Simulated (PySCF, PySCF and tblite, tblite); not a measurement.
# C₆H₁₂O: conformers and averaged spectra

Which conformers does C₆H₁₂O (`C[C@H]1CCCCO1`) populate, and what do their averaged NMR parameters look like?

Programs: PySCF 2.14.0 with density-fitted response routines of our own, and tblite 0.8.0. All values are computed, except where a source is named. Atoms count from 0 throughout.

## Step 1: The starting structure

19 atoms, charge 0, multiplicity 1; geometry from: MMFF94s geometry.

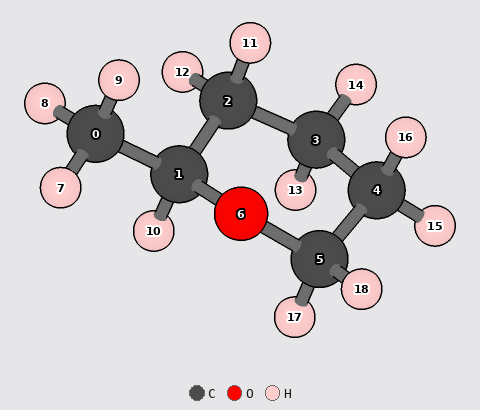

The starting geometry (carbon dark grey, oxygen red, hydrogen pink), atoms numbered.

## Step 2: GFN2-xTB relaxation, conformer 1

What the job is given:

```
{"job": {"xc": "GFN2-xTB", "basis": "xTB", "kind": "relax"}, "charge": 0, "multiplicity": 1}
C      2.407600     0.054500    -0.429900
C      1.003600    -0.061000     0.168900
C      0.148000     1.135600    -0.184900
C     -1.285200     0.960200     0.320300
C     -1.840200    -0.400800    -0.098700
C     -0.873700    -1.519000     0.244000
O      0.418800    -1.267700    -0.323200
H      3.014100    -0.809700    -0.161800
H      2.914500     0.955300    -0.074900
H      2.344800     0.085300    -1.518700
H      1.104700    -0.147200     1.267000
H      0.094200     1.242700    -1.278100
H      0.562100     2.064000     0.227100
H     -1.280900     1.011400     1.421400
H     -1.930800     1.768600    -0.036300
H     -2.816600    -0.577400     0.371100
H     -1.986600    -0.379300    -1.189700
H     -0.774200    -1.641200     1.332500
H     -1.234000    -2.465000    -0.151200
```

Command:

```
$ OMP_NUM_THREADS=1 python ens_run.py task.json out
```

This one command runs the whole study; its stages follow in the order run.

The program printed:

```text
step      E/eV     max force
  0    -627.06301    0.947
  1    -627.09420    0.290
  2    -627.10016    0.278
  3    -627.10790    0.211
  4    -627.11278    0.201
  5    -627.11592    0.113
  6    -627.11739    0.089
  7    -627.11850    0.082
  8    -627.11939    0.083
  9    -627.12000    0.059
 10    -627.12042    0.061
 11    -627.12083    0.069
 12    -627.12128    0.058
 13    -627.12167    0.050
 14    -627.12195    0.039
 15    -627.12195    0.040
 16    -627.12207    0.036
 17    -627.12243    0.026
 18    -627.12252    0.029
 19    -627.12279    0.031
 20    -627.12293    0.028
 21    -627.12311    0.031
 22    -627.12328    0.031
 23    -627.12346    0.029
 24    -627.12363    0.027
 25    -627.12378    0.029
 26    -627.12392    0.028
 27    -627.12405    0.029
 28    -627.12415    0.026
 29    -627.12424    0.027
 30    -627.12431    0.020
 31    -627.12435    0.012
 32    -627.12437    0.009
 33    -627.12438    0.006
 34    -627.12439    0.005
 35    -627.12440    0.006
 36    -627.12440    0.006
 37    -627.12440    0.004
 38    -627.12441    0.004
```

Gain 0.061 eV; displacement 0.04 Å root mean square.

GFN2-xTB relaxation, conformer 2:

What the job is given:

```
{"job": {"xc": "GFN2-xTB", "basis": "xTB", "kind": "relax"}, "charge": 0, "multiplicity": 1}
C      1.142800     1.551400     0.665200
C      1.240400     0.186000    -0.003600
C      0.576000    -0.935400     0.812400
C     -0.953700    -0.872700     0.688500
C     -1.374800    -0.798200    -0.757000
C     -0.651900     0.336400    -1.475600
O      0.768400     0.211800    -1.346700
H      1.611300     2.321400     0.040600
H      1.632000     1.553600     1.644600
H      0.091000     1.862100     0.816700
H      2.310800    -0.058100    -0.060600
H      0.869400    -0.900500     1.862200
H      0.895000    -1.896900     0.418900
H     -1.388200    -1.770100     1.159900
H     -1.342200    -0.002800     1.244900
H     -1.126000    -1.743900    -1.243100
H     -2.456500    -0.658000    -0.838600
H     -0.882800     0.305600    -2.542200
H     -0.970900     1.317600    -1.094000
```

The program printed:

```text
step      E/eV     max force
  0    -627.00495    0.974
  1    -627.03695    0.299
  2    -627.04434    0.265
  3    -627.05273    0.208
  4    -627.05881    0.172
  5    -627.06225    0.116
  6    -627.06355    0.079
  7    -627.06434    0.066
  8    -627.06492    0.055
  9    -627.06534    0.040
 10    -627.06570    0.055
 11    -627.06615    0.067
 12    -627.06674    0.068
 13    -627.06736    0.059
 14    -627.06790    0.055
 15    -627.06836    0.056
 16    -627.06877    0.051
 17    -627.06913    0.051
 18    -627.06944    0.049
 19    -627.06970    0.037
 20    -627.06970    0.037
 21    -627.06982    0.029
 22    -627.07004    0.023
 23    -627.07010    0.022
 24    -627.07026    0.022
 25    -627.07036    0.024
 26    -627.07047    0.022
 27    -627.07053    0.020
 28    -627.07059    0.018
 29    -627.07065    0.021
 30    -627.07071    0.018
 31    -627.07076    0.013
 32    -627.07080    0.015
 33    -627.07084    0.018
 34    -627.07089    0.025
 35    -627.07095    0.020
 36    -627.07100    0.016
 37    -627.07103    0.013
 38    -627.07107    0.019
 39    -627.07112    0.019
 40    -627.07115    0.016
 41    -627.07118    0.014
 42    -627.07120    0.013
 43    -627.07122    0.015
 44    -627.07125    0.011
 45    -627.07126    0.011
 46    -627.07127    0.010
 47    -627.07128    0.010
 48    -627.07129    0.009
 49    -627.07130    0.007
 50    -627.07131    0.008
 51    -627.07132    0.006
 52    -627.07133    0.006
 53    -627.07133    0.007
 54    -627.07134    0.008
 55    -627.07136    0.010
 56    -627.07137    0.011
 57    -627.07138    0.009
 58    -627.07139    0.008
 59    -627.07140    0.009
 60    -627.07141    0.009
 61    -627.07142    0.009
 62    -627.07143    0.008
 63    -627.07144    0.008
 64    -627.07145    0.008
 65    -627.07146    0.008
 66    -627.07146    0.004
 67    -627.07147    0.004
```

Relaxing gained 0.067 eV and moved the atoms by 0.05 Å on average (rms).

## Step 3: DFT optimisation, start 1: PBE0-D3(BJ)/def2-SVP

What the job is given:

```
{"job": {"kind": "geom", "xc": "PBE0", "basis": "def2-SVP", "d3": "d3bj", "grid": 1, "maxiter": 40}, "charge": 0, "multiplicity": 1}
C      2.395679     0.041866    -0.432119
C      1.000308    -0.060915     0.169782
C      0.124129     1.140587    -0.204102
C     -1.284745     0.953067     0.355147
C     -1.838217    -0.385975    -0.126176
C     -0.853740    -1.496286     0.242157
O      0.424781    -1.268292    -0.297993
H      2.980058    -0.831253    -0.155993
H      2.895194     0.937174    -0.072380
H      2.325729     0.079755    -1.515743
H      1.076699    -0.109595     1.272172
H      0.078250     1.213903    -1.292597
H      0.574493     2.054423     0.186075
H     -1.246660     0.959273     1.447881
H     -1.932476     1.771470     0.035255
H     -2.809030    -0.592401     0.326097
H     -1.956742    -0.363254    -1.211002
H     -0.786293    -1.575907     1.340162
H     -1.177220    -2.458390    -0.161467
```

The program printed:

```text
step      E/eV     max force
  0     -8449.44959   0.8664
  1     -8449.49173   0.1696
  2     -8449.49295   0.0100
```

Run time: 36 s. Hardware: 1 thread of Arm Neoverse V1, shared host; peak memory 0.64 GiB.

Gain 0.043 eV; displacement 0.02 Å root mean square.

## Step 4: DFT optimisation, start 2: PBE0-D3(BJ)/def2-SVP

What the job is given:

```
{"job": {"kind": "geom", "xc": "PBE0", "basis": "def2-SVP", "d3": "d3bj", "grid": 1, "maxiter": 40}, "charge": 0, "multiplicity": 1}
C      1.125709     1.547077     0.689493
C      1.233080     0.185230    -0.005292
C      0.555715    -0.933224     0.801492
C     -0.966265    -0.845464     0.704756
C     -1.369167    -0.819097    -0.767138
C     -0.637896     0.325808    -1.467246
O      0.762774     0.216116    -1.342963
H      1.537843     2.318120     0.043020
H      1.691458     1.527079     1.617019
H      0.094918     1.801224     0.919537
H      2.298226    -0.053382    -0.119116
H      0.880525    -0.873996     1.841109
H      0.878140    -1.894958     0.396339
H     -1.420310    -1.701099     1.208615
H     -1.324925     0.059451     1.199801
H     -1.085990    -1.762238    -1.238679
H     -2.446376    -0.685617    -0.875976
H     -0.828474     0.309282    -2.543214
H     -0.988786     1.288941    -1.069018
```

The program printed:

```text
step      E/eV     max force
  0     -8449.33993   0.8127
  1     -8449.37764   0.1470
  2     -8449.37858   0.0127
```

It took 37 s on 1 thread of Arm Neoverse V1, shared host; peak memory 0.66 GiB.

The energy fell by 0.039 eV, and the atoms moved 0.03 Å (root mean square).

## Step 5: Shieldings, conformer 1: PBE0/pcSseg-1

What the job is given:

```
{"job": {"xc": "PBE0", "basis": "pcSseg-1", "kind": "nmr", "pop": true}, "charge": 0, "multiplicity": 1}
C      2.393888     0.032972    -0.430328
C      1.004506    -0.051257     0.159394
C      0.126310     1.147181    -0.189895
C     -1.290786     0.954731     0.338959
C     -1.837140    -0.394681    -0.112264
C     -0.848890    -1.497408     0.233887
O      0.421020    -1.249021    -0.308265
H      2.982355    -0.852150    -0.149639
H      2.916523     0.932791    -0.074498
H      2.337050     0.071168    -1.528966
H      1.082595    -0.105868     1.268891
H      0.105927     1.248384    -1.289422
H      0.577516     2.068771     0.212873
H     -1.274181     0.989163     1.443549
H     -1.946887     1.776893     0.011303
H     -2.814817    -0.606228     0.351105
H     -1.989251    -0.388268    -1.205291
H     -0.777884    -1.598843     1.338865
H     -1.177659    -2.469078    -0.165100
```

The program printed:

```text
coarse grid: 15048 points
cycle   1  E = -310.5520354208  dE =  7.805e-01  |g| = 6.021e-01  |ddm| = 3.675e+00
cycle   2  E = -310.4915257880  dE =  6.051e-02  |g| = 8.394e-01  |ddm| = 1.366e+00
cycle   3  E = -310.6277458070  dE = -1.362e-01  |g| = 9.583e-02  |ddm| = 9.118e-01
cycle   4  E = -310.6292962450  dE = -1.550e-03  |g| = 3.458e-02  |ddm| = 9.157e-02
cycle   5  E = -310.6295592839  dE = -2.630e-04  |g| = 6.808e-03  |ddm| = 3.173e-02
cycle   6  E = -310.6295680496  dE = -8.766e-06  |g| = 1.902e-03  |ddm| = 7.447e-03
final grid: 142920 points
cycle   7  E = -310.6831074912  dE = -3.606e-05  |g| = 1.311e-02  |ddm| = 3.144e-02
cycle   8  E = -310.6830748259  dE =  3.267e-05  |g| = 1.859e-02  |ddm| = 2.231e-02
cycle   9  E = -310.6831437153  dE = -6.889e-05  |g| = 1.443e-03  |ddm| = 1.329e-02
cycle  10  E = -310.6831441587  dE = -4.435e-07  |g| = 2.018e-04  |ddm| = 1.546e-03
cycle  11  E = -310.6831441660  dE = -7.253e-09  |g| = 6.365e-05  |ddm| = 2.448e-04
cycle  12  E = -310.6831441668  dE = -8.068e-10  |g| = 2.202e-05  |ddm| = 7.345e-05
converged SCF energy = -310.6831441668

GIAO shielding tensors (ppm)
atom      isotropic    diamagn.    paramagn.     s11        s22        s33       span
  0 C      160.486     245.559     -85.073    143.252    152.318    185.889     42.637
  1 C      110.213     244.767    -134.554     89.359     98.944    142.336     52.977
  2 C      149.052     249.357    -100.305    136.315    149.651    161.190     24.875
  3 C      158.253     246.674     -88.421    153.217    158.855    162.688      9.471
  4 C      156.348     248.509     -92.161    147.188    156.535    165.319     18.131
  5 C      114.920     243.215    -128.295     91.469    100.382    152.909     61.440
  6 O      261.096     398.107    -137.011    228.994    253.459    300.837     71.843
  7 H       29.830      28.218       1.612     25.704     27.383     36.404     10.700
  8 H       30.435      28.433       2.001     26.369     28.229     36.706     10.337
  9 H       30.194      29.131       1.064     26.642     28.637     35.304      8.662
 10 H       28.287      31.853      -3.566     26.075     26.878     31.908      5.833
 11 H       30.246      31.854      -1.608     26.487     29.718     34.532      8.045
 12 H       30.081      31.436      -1.355     25.454     29.163     35.625     10.171
 13 H       29.955      30.767      -0.812     26.409     27.990     35.466      9.057
 14 H       29.592      29.542       0.050     24.847     27.249     36.679     11.833
 15 H       30.161      29.109       1.052     26.078     27.436     36.969     10.891
 16 H       29.843      30.252      -0.409     26.474     27.539     35.516      9.042
 17 H       28.001      29.814      -1.813     23.099     27.474     33.430     10.331
 18 H       27.378      28.561      -1.183     22.647     26.491     32.996     10.349
```

Wall time 33 s (1 thread of Arm Neoverse V1, shared host); peak memory 0.98 GiB.

Key values: HOMO -7.12 eV, LUMO 1.52 eV; dipole 1.33 D.

The fields below are evaluated on a grid from the run's orbitals.

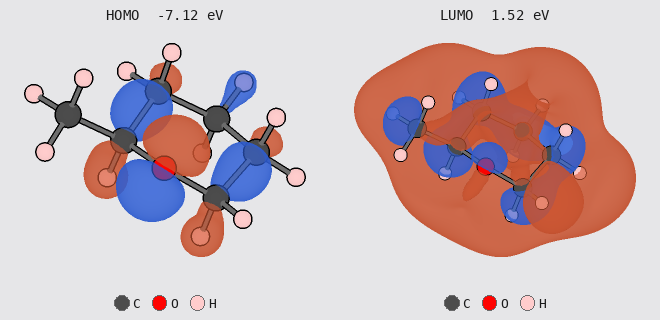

Frontier orbitals at PBE0/pcSseg-1; each surface holds 70 % of the orbital's density, blue and red mark the sign.

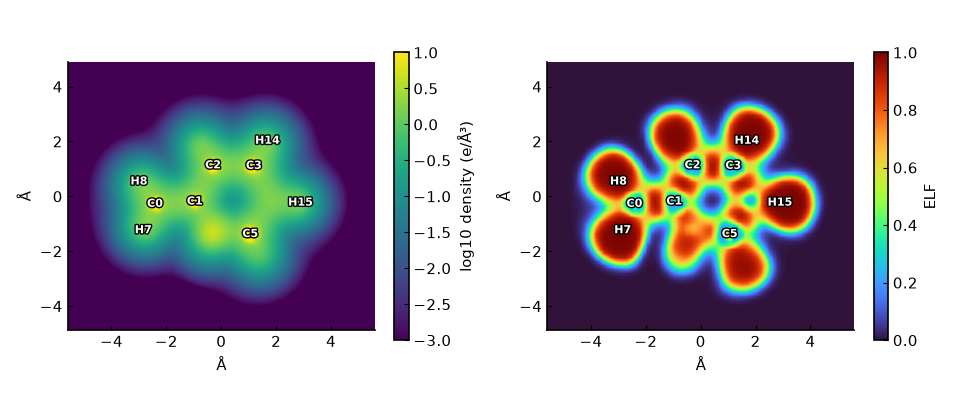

Density (left) and ELF (right) in a plane through or near 9 of the atoms.

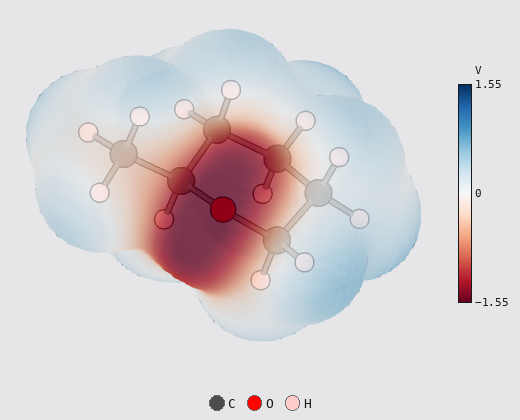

The potential that a unit positive charge feels on the 0.002 e/bohr³ surface, from -1.55 V near O6 to 0.59 V near H15.

## Step 6: Single-point energy, conformer 1: PBE0/def2-TZVP

Changed since step 5:

```diff
@@ -1,2 +1,2 @@
-{"job": {"xc": "PBE0", "basis": "pcSseg-1", "kind": "nmr", "pop": true}, "charge": 0, "multiplicity": 1}
+{"job": {"xc": "PBE0", "basis": "def2-TZVP", "kind": "sp"}, "charge": 0, "multiplicity": 1}
 C      2.393888     0.032972    -0.430328
```

The program printed:

```text
coarse grid: 15048 points
cycle   1  E = -310.7639376149  dE =  7.680e-01  |g| = 6.276e-01  |ddm| = 2.985e+00
cycle   2  E = -310.6845526137  dE =  7.939e-02  |g| = 9.111e-01  |ddm| = 1.892e+00
cycle   3  E = -310.8451265276  dE = -1.606e-01  |g| = 1.092e-01  |ddm| = 1.423e+00
cycle   4  E = -310.8471314752  dE = -2.005e-03  |g| = 4.082e-02  |ddm| = 1.056e-01
cycle   5  E = -310.8474868267  dE = -3.554e-04  |g| = 8.702e-03  |ddm| = 3.707e-02
cycle   6  E = -310.8475016438  dE = -1.482e-05  |g| = 2.316e-03  |ddm| = 9.625e-03
cycle   7  E = -310.8475028629  dE = -1.219e-06  |g| = 4.782e-04  |ddm| = 1.983e-03
final grid: 142920 points
cycle   8  E = -310.8337615130  dE = -9.546e-05  |g| = 1.151e-02  |ddm| = 9.594e-02
cycle   9  E = -310.8337374393  dE =  2.407e-05  |g| = 1.619e-02  |ddm| = 1.772e-02
cycle  10  E = -310.8337879503  dE = -5.051e-05  |g| = 1.547e-03  |ddm| = 1.099e-02
cycle  11  E = -310.8337884105  dE = -4.602e-07  |g| = 3.478e-04  |ddm| = 1.847e-03
cycle  12  E = -310.8337884361  dE = -2.552e-08  |g| = 9.534e-05  |ddm| = 4.948e-04
cycle  13  E = -310.8337884379  dE = -1.849e-09  |g| = 3.012e-05  |ddm| = 1.117e-04
cycle  14  E = -310.8337884381  dE = -2.025e-10  |g| = 3.636e-06  |ddm| = 2.869e-05
converged SCF energy = -310.8337884381
```

Run time: 28 s. Hardware: 1 thread of Arm Neoverse V1, shared host; peak memory 1 GiB.

In short: HOMO -7.11 eV, LUMO 1.26 eV; dipole 1.29 D.

## Step 7: Shieldings, conformer 2: PBE0/pcSseg-1

What the job is given:

```
{"job": {"xc": "PBE0", "basis": "pcSseg-1", "kind": "nmr", "pop": false}, "charge": 0, "multiplicity": 1}
C      1.129021     1.553239     0.672509
C      1.233054     0.184630     0.009278
C      0.558662    -0.935435     0.805764
C     -0.961944    -0.868324     0.700717
C     -1.372672    -0.804834    -0.765795
C     -0.631550     0.323175    -1.465550
O      0.761303     0.202143    -1.325894
H      1.557534     2.321188     0.011998
H      1.687716     1.561190     1.620101
H      0.091708     1.840310     0.899475
H      2.303910    -0.056250    -0.089951
H      0.888685    -0.897393     1.856591
H      0.902608    -1.900196     0.395761
H     -1.419836    -1.736484     1.201192
H     -1.341108     0.025371     1.227791
H     -1.117703    -1.756966    -1.262216
H     -2.460578    -0.663205    -0.873183
H     -0.831041     0.317222    -2.547986
H     -0.987569     1.299872    -1.078063
```

The program printed:

```text
coarse grid: 15048 points
cycle   1  E = -310.5460518314  dE =  7.664e-01  |g| = 6.016e-01  |ddm| = 3.670e+00
cycle   2  E = -310.4924130656  dE =  5.364e-02  |g| = 8.195e-01  |ddm| = 1.336e+00
cycle   3  E = -310.6214970561  dE = -1.291e-01  |g| = 9.329e-02  |ddm| = 8.779e-01
cycle   4  E = -310.6229267038  dE = -1.430e-03  |g| = 3.486e-02  |ddm| = 8.700e-02
cycle   5  E = -310.6231901389  dE = -2.634e-04  |g| = 7.521e-03  |ddm| = 3.344e-02
cycle   6  E = -310.6232010245  dE = -1.089e-05  |g| = 1.936e-03  |ddm| = 8.211e-03
cycle   7  E = -310.6232019048  dE = -8.803e-07  |g| = 2.739e-04  |ddm| = 1.738e-03
final grid: 142920 points
cycle   8  E = -310.6785199456  dE = -5.489e-05  |g| = 1.195e-02  |ddm| = 3.770e-02
cycle   9  E = -310.6784918551  dE =  2.809e-05  |g| = 1.713e-02  |ddm| = 2.070e-02
cycle  10  E = -310.6785499292  dE = -5.807e-05  |g| = 1.315e-03  |ddm| = 1.252e-02
cycle  11  E = -310.6785502753  dE = -3.461e-07  |g| = 3.239e-04  |ddm| = 1.517e-03
cycle  12  E = -310.6785502961  dE = -2.082e-08  |g| = 6.761e-05  |ddm| = 3.638e-04
cycle  13  E = -310.6785502971  dE = -9.217e-10  |g| = 2.107e-05  |ddm| = 8.780e-05
converged SCF energy = -310.6785502971

GIAO shielding tensors (ppm)
atom      isotropic    diamagn.    paramagn.     s11        s22        s33       span
  0 C      168.312     248.509     -80.196    141.741    176.426    186.770     45.028
  1 C      116.064     242.727    -126.663     90.875    105.564    151.754     60.878
  2 C      153.230     248.432     -95.202    142.542    153.512    163.636     21.095
  3 C      164.178     246.746     -82.568    154.231    167.265    171.037     16.806
  4 C      155.615     248.245     -92.630    147.695    155.745    163.404     15.709
  5 C      123.678     243.708    -120.030    101.035    114.540    155.459     54.424
  6 O      277.290     396.737    -119.447    211.641    292.705    327.524    115.882
  7 H       30.203      28.937       1.266     26.085     27.597     36.928     10.843
  8 H       30.687      29.182       1.505     26.461     28.349     37.251     10.790
  9 H       29.330      30.634      -1.304     25.197     29.906     32.886      7.689
 10 H       27.449      30.337      -2.887     24.300     25.823     32.226      7.926
 11 H       30.182      30.874      -0.693     26.424     28.079     36.042      9.618
 12 H       29.554      30.873      -1.320     25.608     27.727     35.327      9.719
 13 H       29.852      29.551       0.301     25.084     27.331     37.142     12.058
 14 H       29.705      30.863      -1.158     26.222     28.447     34.445      8.223
 15 H       29.761      29.883      -0.122     26.050     27.651     35.583      9.533
 16 H       30.138      29.326       0.812     26.213     27.402     36.801     10.588
 17 H       27.790      28.575      -0.785     22.995     26.670     33.706     10.711
 18 H       27.687      30.219      -2.532     23.667     27.063     32.331      8.664
```

Wall time 25 s (1 thread of Arm Neoverse V1, shared host); peak memory 0.93 GiB.

Key values: HOMO -7.09 eV, LUMO 1.35 eV; dipole 1.41 D.

## Step 8: Single-point energy, conformer 2: PBE0/def2-TZVP

Changed since step 7:

```diff
@@ -1,2 +1,2 @@
-{"job": {"xc": "PBE0", "basis": "pcSseg-1", "kind": "nmr", "pop": false}, "charge": 0, "multiplicity": 1}
+{"job": {"xc": "PBE0", "basis": "def2-TZVP", "kind": "sp"}, "charge": 0, "multiplicity": 1}
 C      1.129021     1.553239     0.672509
```

The program printed:

```text
coarse grid: 15048 points
cycle   1  E = -310.7582544445  dE =  7.537e-01  |g| = 6.276e-01  |ddm| = 3.003e+00
cycle   2  E = -310.6871444137  dE =  7.111e-02  |g| = 8.894e-01  |ddm| = 1.909e+00
cycle   3  E = -310.8392611835  dE = -1.521e-01  |g| = 1.057e-01  |ddm| = 1.449e+00
cycle   4  E = -310.8410880174  dE = -1.827e-03  |g| = 4.071e-02  |ddm| = 9.678e-02
cycle   5  E = -310.8414358141  dE = -3.478e-04  |g| = 9.757e-03  |ddm| = 3.542e-02
cycle   6  E = -310.8414546423  dE = -1.883e-05  |g| = 2.382e-03  |ddm| = 1.115e-02
cycle   7  E = -310.8414559595  dE = -1.317e-06  |g| = 4.425e-04  |ddm| = 2.217e-03
final grid: 142920 points
cycle   8  E = -310.8286766742  dE = -1.247e-04  |g| = 1.150e-02  |ddm| = 1.521e-01
cycle   9  E = -310.8286521591  dE =  2.452e-05  |g| = 1.620e-02  |ddm| = 2.227e-02
cycle  10  E = -310.8287036622  dE = -5.150e-05  |g| = 1.517e-03  |ddm| = 1.057e-02
cycle  11  E = -310.8287040677  dE = -4.056e-07  |g| = 4.869e-04  |ddm| = 2.127e-03
cycle  12  E = -310.8287041165  dE = -4.871e-08  |g| = 1.253e-04  |ddm| = 8.031e-04
cycle  13  E = -310.8287041198  dE = -3.337e-09  |g| = 2.939e-05  |ddm| = 1.616e-04
cycle  14  E = -310.8287041200  dE = -1.912e-10  |g| = 6.202e-06  |ddm| = 3.700e-05
converged SCF energy = -310.8287041200
```

Wall time 29 s (1 thread of Arm Neoverse V1, shared host); peak memory 1 GiB.

In short: HOMO -7.09 eV, LUMO 1.10 eV; dipole 1.35 D.

(Continued in part 2 of 4.)
